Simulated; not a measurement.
# Run report: BSiNH7F, nudged elastic band (part 2 of 2)

The same run, continued: BSiNH7F; RKS B3LYP-D4/def2-SVP. It belongs to a series of runs on one base structure; here: band between the two ends.

Geometry of the input (Å):
```
B  0.0838  -0.7861  -0.3742
H  -0.2098  -1.9432  -0.1956
N  1.2836  -0.4100  -0.9720
H  1.9709  -1.0828  -1.2863
H  1.5419  0.5607  -1.1152
F  -0.7778  0.1670  0.0249
Si 0.0741  2.8470  1.3831
H  0.4700  4.1205  2.0544
H  1.0722  2.5571  0.3128
H  -1.2784  3.0095  0.7860
H  0.0813  1.7487  2.3869
```

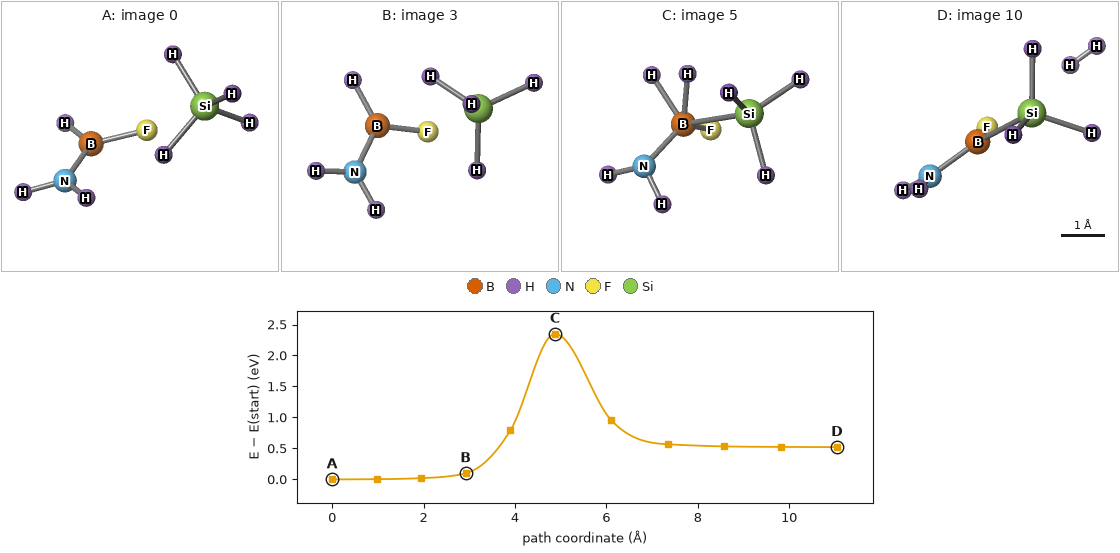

Fig. 1: Images of the last band (counted from 0; ball-and-stick, seen at a tilt) above the energy along the path; the line is a cubic interpolation that uses the forces. The highest image is number 5, 2.350 eV above the start and 1.829 eV above the end (the climbing image); the end lies 0.521 eV above the start. The path is 11.05 Å long. The band converged in 21 iterations.

```
Total energy: -12869.69215525 eV, -472.9524633149 hartree
Atom 0 at     0.093692     0.263908     0.055168 Å, force     0.009436    -0.006436     0.001291 eV/Å
Atom 1 at    -0.062716    -0.582357     1.110024 Å, force    -0.001346    -0.000492    -0.001998 eV/Å
Atom 2 at     1.473818     0.046785    -0.372164 Å, force    -0.006713    -0.010786    -0.016209 eV/Å
Atom 3 at     1.696878    -0.895864    -0.683049 Å, force     0.000584     0.007091     0.005321 eV/Å
Atom 4 at     1.821982     0.706703    -1.062878 Å, force    -0.000322     0.001637     0.008916 eV/Å
Atom 5 at    -1.024349     0.103572    -0.744942 Å, force     0.000986    -0.000112     0.003725 eV/Å
Atom 6 at     0.093823     2.309709     0.795875 Å, force    -0.002071     0.002264     0.001817 eV/Å
Atom 7 at     1.015484     2.587588     1.935955 Å, force    -0.000570     0.000481    -0.000801 eV/Å
Atom 8 at     0.628815     2.959346    -0.438656 Å, force    -0.000178     0.000554     0.000909 eV/Å
Atom 9 at    -1.254028     2.870839     1.101502 Å, force     0.000730     0.001221     0.000081 eV/Å
Atom 10 at    -0.171498     0.418072     1.307965 Å, force    -0.000537     0.004578    -0.003054 eV/Å
Dipole moment:     0.210151    -0.076395     0.140153 e Å
this run last wrote the band of iteration 21 to [file]
```

## The last band as extended XYZ (Å, eV, eV/Å)
```
11
Properties=species:S:1:pos:R:3:forces:R:3 image=0 energy=-12872.04196
B     0.0838   -0.7861   -0.3742    0.0055  -0.0096   0.0022
H    -0.2098   -1.9432   -0.1956    0.0015   0.0151  -0.0058
N     1.2836   -0.4100   -0.9720   -0.0140  -0.0055   0.0062
H     1.9709   -1.0828   -1.2863    0.0008   0.0114  -0.0008
H     1.5419    0.5607   -1.1152    0.0069  -0.0080  -0.0035
F    -0.7778    0.1670    0.0249   -0.0008  -0.0035   0.0022
Si    0.0741    2.8470    1.3831    0.0004   0.0024   0.0028
H     0.4700    4.1205    2.0544    0.0001  -0.0004  -0.0027
H     1.0722    2.5571    0.3128   -0.0008  -0.0008   0.0012
H    -1.2784    3.0095    0.7860    0.0011  -0.0013  -0.0010
H     0.0813    1.7487    2.3869   -0.0007   0.0002  -0.0009
11
Properties=species:S:1:pos:R:3:forces:R:3 image=1 energy=-12872.03821
B     0.0909   -0.6419   -0.3421   -0.0032   0.0113  -0.0017
H    -0.1358   -1.6670    0.2519   -0.0024  -0.0016  -0.0023
N     1.3017   -0.4194   -0.9925    0.0024  -0.0192   0.0076
H     2.0498   -1.1006   -0.9962    0.0040   0.0056  -0.0077
H     1.5109    0.4410   -1.4870   -0.0032   0.0032   0.0003
F    -0.8539    0.3149   -0.3710    0.0026  -0.0029   0.0019
Si    0.0611    2.7656    1.3837    0.0016  -0.0011   0.0018
H     0.5199    3.9136    2.2203   -0.0015   0.0020  -0.0001
H     0.9735    2.6414    0.2117    0.0013   0.0002   0.0007
H    -1.3312    3.0189    0.9261   -0.0018  -0.0003  -0.0016
H     0.1249    1.5218    2.1999    0.0004   0.0027   0.0010
11
Properties=species:S:1:pos:R:3:forces:R:3 image=2 energy=-12872.02166
B     0.0651   -0.5548   -0.3263   -0.0019  -0.0046   0.0062
H    -0.1703   -1.4456    0.4519    0.0022  -0.0123  -0.0110
N     1.3342   -0.3642   -0.8678   -0.0070   0.0048  -0.0110
H     2.1250   -0.9500   -0.6340   -0.0035  -0.0138  -0.0042
H     1.5444    0.3914   -1.5110    0.0049  -0.0047  -0.0024
F    -0.9274    0.2818   -0.6764    0.0032   0.0033   0.0020
Si    0.0617    2.6818    1.3089    0.0003   0.0047   0.0027
H     0.7835    3.6203    2.2168   -0.0098   0.0187   0.0044
H     0.6941    2.7384   -0.0382    0.0065   0.0007   0.0067
H    -1.3684    3.0837    1.2168   -0.0035  -0.0035  -0.0052
H     0.1701    1.3054    1.8641    0.0087   0.0068   0.0118
11
Properties=species:S:1:pos:R:3:forces:R:3 image=3 energy=-12871.94289
B     0.0667   -0.4529   -0.2376   -0.0239  -0.0676  -0.0458
H    -0.1444   -1.2298    0.6597   -0.0091  -0.0859  -0.0675
N     1.3542   -0.2250   -0.7224   -0.0114  -0.0199  -0.0741
H     2.1610   -0.7365   -0.3924    0.0410   0.0101   0.0558
H     1.5570    0.4637   -1.4388   -0.0169  -0.0505  -0.0375
F    -0.9693    0.2062   -0.7868    0.0311  -0.0190  -0.0104
Si    0.0529    2.5533    1.1783    0.0035   0.0386   0.0491
H     1.0736    3.1594    2.0788   -0.0066   0.0925   0.0201
H     0.5015    2.7096   -0.2332   -0.0066  -0.0157   0.0287
H    -1.2657    3.2197    1.3554   -0.0032   0.0606   0.0240
H    -0.0757    1.1207    1.5438    0.0021   0.0568   0.0576
11
Properties=species:S:1:pos:R:3:forces:R:3 image=4 energy=-12871.25206
B     0.0755   -0.1656   -0.0386   -0.0180  -0.6060  -0.1323
H    -0.1108   -0.8900    0.9102   -0.0872  -0.4049  -0.2674
N     1.4046   -0.0171   -0.5144   -0.0545  -0.0446  -0.2071
H     1.9643   -0.8587   -0.5262    0.3514   0.0260   0.2700
H     1.6682    0.6341   -1.2453   -0.1785  -0.1114  -0.1973
F    -0.9969    0.2543   -0.7539    0.0555   0.1942  -0.0207
Si    0.0649    2.3812    1.0056   -0.0469   0.1025   0.2713
H     1.0723    2.7704    2.0200    0.0454   0.2582   0.1143
H     0.5634    2.7708   -0.3489   -0.0724  -0.2591   0.1092
H    -1.2667    3.0007    1.2131   -0.0328   0.1825   0.1062
H    -0.1269    0.9081    1.2833    0.0379   0.6625  -0.0462
11
Properties=species:S:1:pos:R:3:forces:R:3 image=5 energy=-12869.69190
B     0.0937    0.2639    0.0552    0.0094  -0.0064   0.0013
H    -0.0627   -0.5824    1.1100   -0.0013  -0.0005  -0.0020
N     1.4738    0.0468   -0.3722   -0.0067  -0.0108  -0.0162
H     1.6969   -0.8959   -0.6830    0.0006   0.0071   0.0053
H     1.8220    0.7067   -1.0629   -0.0003   0.0016   0.0089
F    -1.0243    0.1036   -0.7449    0.0010  -0.0001   0.0037
Si    0.0938    2.3097    0.7959   -0.0021   0.0023   0.0018
H     1.0155    2.5876    1.9360   -0.0006   0.0005  -0.0008
H     0.6288    2.9593   -0.4387   -0.0002   0.0006   0.0009
H    -1.2540    2.8708    1.1015    0.0007   0.0012   0.0001
H    -0.1715    0.4181    1.3080   -0.0005   0.0046  -0.0031
11
Properties=species:S:1:pos:R:3:forces:R:3 image=6 energy=-12871.08929
B     0.1217    0.5545   -0.2811    0.0404   0.2303  -0.2615
H    -0.1431   -0.6307    1.6288   -0.0703  -0.0554   0.3255
N     1.3720    0.0117   -0.6056   -0.0823  -0.0415  -0.2007
H     1.5224   -0.9437   -0.9114   -0.1066   0.0031  -0.2042
H     2.1714    0.6121   -0.7435    0.2517  -0.0192   0.2440
F    -1.0028   -0.1165   -0.5906    0.0256  -0.1249   0.0628
Si    0.0882    2.4243    0.5322   -0.0107   0.0684  -0.1578
H     0.9986    2.5505    1.7209   -0.0292  -0.0787  -0.0945
H     0.6280    3.3226   -0.5283    0.0128   0.2875   0.0000
H    -1.2603    2.9008    0.9622   -0.0099  -0.0031  -0.0615
H    -0.1842    0.1029    1.8211   -0.0216  -0.2667   0.3480
11
Properties=species:S:1:pos:R:3:forces:R:3 image=7 energy=-12871.47533
B     0.2242    0.6123   -0.3913   -0.0165  -0.0063  -0.0363
H    -0.5979   -0.5368    2.0178   -0.0172   0.0014   0.0138
N     1.4206    0.0370   -0.8228    0.0013   0.0175   0.0061
H     1.4694   -0.9171   -1.1682   -0.0028   0.0032  -0.0122
H     2.3104    0.5184   -0.8029    0.0077  -0.0077  -0.0076
F    -0.8943   -0.1385   -0.4729    0.0245   0.0094   0.0141
Si    0.1314    2.5055    0.3640    0.0020  -0.0109   0.0037
H     0.8470    2.5805    1.6774    0.0008   0.0069  -0.0035
H     0.8024    3.4854   -0.5480    0.0060   0.0068   0.0010
H    -1.2750    2.9566    0.5810   -0.0048  -0.0024  -0.0085
H    -0.1263   -0.3151    2.5707   -0.0009  -0.0180   0.0295
11
Properties=species:S:1:pos:R:3:forces:R:3 image=8 energy=-12871.50952
B     0.2972    0.6020   -0.3577    0.0002   0.0009   0.0028
H    -0.6940   -0.5383    2.2705    0.0003  -0.0007   0.0052
N     1.4251    0.0730   -0.9857    0.0001   0.0010  -0.0059
H     1.4739   -0.8968   -1.2851    0.0011   0.0008  -0.0032
H     2.2605    0.6112   -1.1762   -0.0006   0.0035  -0.0074
F    -0.7550   -0.2208   -0.1615    0.0019  -0.0023   0.0066
Si    0.2022    2.5294    0.2939    0.0006   0.0002  -0.0018
H     0.4006    2.6010    1.7748   -0.0060   0.0009   0.0010
H     1.2728    3.3627   -0.3404    0.0052  -0.0012   0.0033
H    -1.1188    3.1542   -0.0178    0.0024   0.0021  -0.0071
H    -0.4526   -0.4892    2.9900   -0.0053  -0.0052   0.0065
11
Properties=species:S:1:pos:R:3:forces:R:3 image=9 energy=-12871.51731
B     0.5028    0.5105   -0.3237   -0.0039  -0.0008   0.0061
H    -1.0643   -0.3325    2.4362   -0.0008  -0.0001   0.0011
N     1.5182    0.1153   -1.1944    0.0041   0.0017  -0.0041
H     1.6159   -0.8435   -1.5166   -0.0020   0.0004   0.0009
H     2.2162    0.7510   -1.5588    0.0002  -0.0001  -0.0021
F    -0.3697   -0.4323    0.0927    0.0032  -0.0001  -0.0008
Si    0.3095    2.4253    0.3425    0.0004  -0.0001  -0.0015
H     0.5381    2.5119    1.8172    0.0001   0.0000   0.0000
H     1.3063    3.3219   -0.3251    0.0002  -0.0003   0.0000
H    -1.0553    2.9667    0.0617    0.0005   0.0000  -0.0002
H    -1.2056   -0.2061    3.1730   -0.0021  -0.0006   0.0008
11
Properties=species:S:1:pos:R:3:forces:R:3 image=10 energy=-12871.52100
B     0.7036    0.4182   -0.2224   -0.0036  -0.0025   0.0072
H    -1.3209   -0.1125    2.3160   -0.0079   0.0054   0.0116
N     1.5365    0.1456   -1.3076   -0.0016  -0.0035   0.0010
H     1.6930   -0.7995   -1.6466    0.0016   0.0030  -0.0028
H     2.0335    0.8613   -1.8223   -0.0039  -0.0025   0.0045
F     0.0959   -0.6267    0.3802    0.0054   0.0048  -0.0056
Si    0.3846    2.3073    0.4693   -0.0008   0.0037  -0.0063
H     0.8389    2.4547    1.8858   -0.0008  -0.0010  -0.0024
H     1.1388    3.3024   -0.3585   -0.0005  -0.0004   0.0041
H    -1.0638    2.6731    0.4144    0.0039  -0.0023   0.0007
H    -1.7282    0.1644    2.8965    0.0083  -0.0048  -0.0118
```

## Key numbers

| quantity | value |
| --- | --- |
| outcome | converged |
| highest image above the start | 2.350 eV |
| highest image above the end | 1.829 eV |
| hardware | 2 threads of Intel Xeon (Granite Rapids), 32 GiB of memory available, shared host |
| wall time | 3.8 min (CPU time 7.2 min) |
| peak memory | 0.2 GiB |

## Notes

Whether the highest image is a saddle point, and of what order, was not checked.
